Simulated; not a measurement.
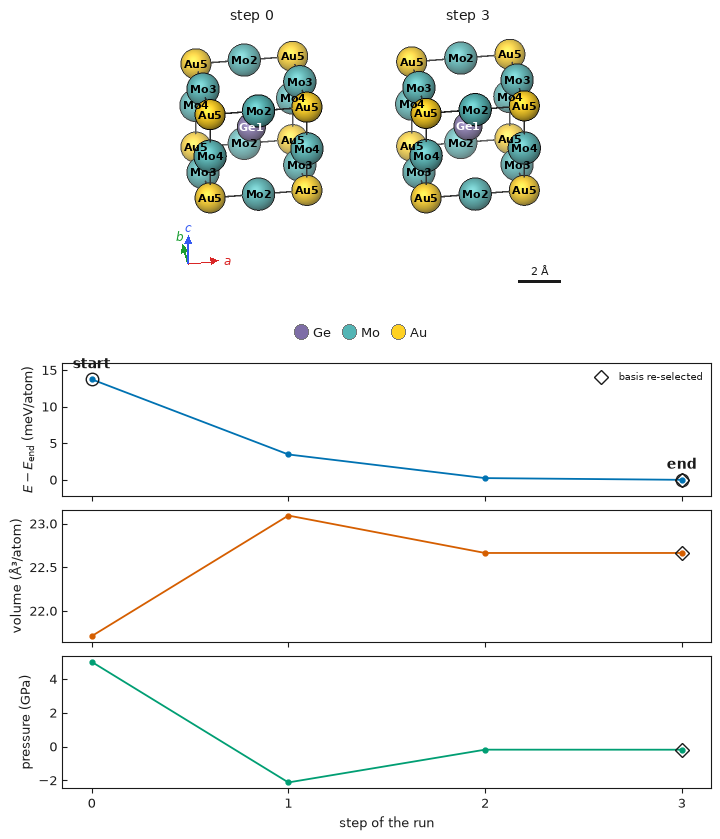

First and last geometry of a relaxation of solid GeMo₃Au (a generated structure, set up in Pm-3m) (coarse preliminary run), with the history of the run. Style: spheres-only. Shown: the cell of the calculation, from a free direction.

These are results of DFT PBE, scalar-relativistic, plane waves, PAW, not measurements.

The input:
```yaml
crystal:
  lattice:
    - [4.77033647, 0.0, 0.0]
    - [0.0, 4.77033647, 0.0]
    - [0.0, 0.0, 4.77033647]
  atoms:
    - { symbol: Ge, position: [0.5, 0.5, 0.5] }
    - { symbol: Mo, position: [0.5, 0.0, 0.0] }
    - { symbol: Mo, position: [0.0, 0.5, 0.0] }
    - { symbol: Mo, position: [0.0, 0.0, 0.5] }
    - { symbol: Au, position: [0.0, 0.0, 0.0] }
basis:
  ecutwfc: 420
kpoints:
  mp_grid: { grid: [4, 4, 4] }
hamiltonian:
  xc: pbe
scf:
  occupations: { method: gaussian, width: 0.1 }
  lower_state_search: "off"
output:
  forces: true
  stress: true
  eigenvalues: true
relax:
  adjacent_minimum: "off"
  f_tol: 0.04
  max_steps: 70
  cell: { stress_tol: 0.4 }
```

Command:
```bash
dft run input.yaml --threads 1 --pin off --max-ram 2048MiB --backend cpu --events-out ev --progress --plain --runs-dir out
```

### Did the run converge, and what did it change?

It converged. Over 2 accepted moves (3 points after the start) the energy falls by 13.7 meV per atom. All forces vanish by symmetry, so only the cell relaxes. Pressure: 5.02 GPa at the start and −0.18 GPa at the end. The SCF was repeated once at an unchanged geometry on a basis and grid sized afresh for the cell, which shifted the energy by 0.2 meV per atom at most. The atoms keep their places relative to the cell (all moves are under 0.005 Å). Cell: a = b = c 4.770 → 4.839 Å (+1.4 %). Volume +4.4 %. Near-neighbour distances that change, for instance: Ge1–Mo2 3.373 → 3.422 Å, Mo2–Au5 2.385 → 2.420 Å. The space group stays Pm-3m (No. 221). Cost: 22 s on 1 thread of Arm Neoverse N1, with other jobs on the host, peak memory 0.41 GiB.
